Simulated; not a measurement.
# How the atoms of SnSe₂ vibrate

A single layer of SnSe₂ with a hexagonal cell, 3.1 Å from its lowest to its highest nuclei. The arrows show how the atoms move in one of the vibrations at the zone centre; half a period later all arrows turn round. Modes computed with LDA by linear response (a plane-wave cutoff of 1170 eV and 9 × 9 × 1 k-points).

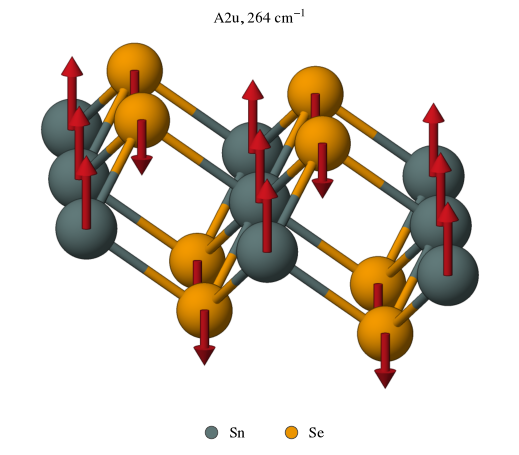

The A2u mode at 264 cm⁻¹: Sn has 57 % of the kinetic energy.

Away from the zone centre this structure has imaginary frequencies with LDA, so it isn't stable at this level.

Measured cost: 9.4 min on 4 threads of Arm Neoverse V1, shared host (DFPT phonons, LDA, SnSe2, 3 atoms, k-mesh 9×9×1, cutoff 1170.1 eV).
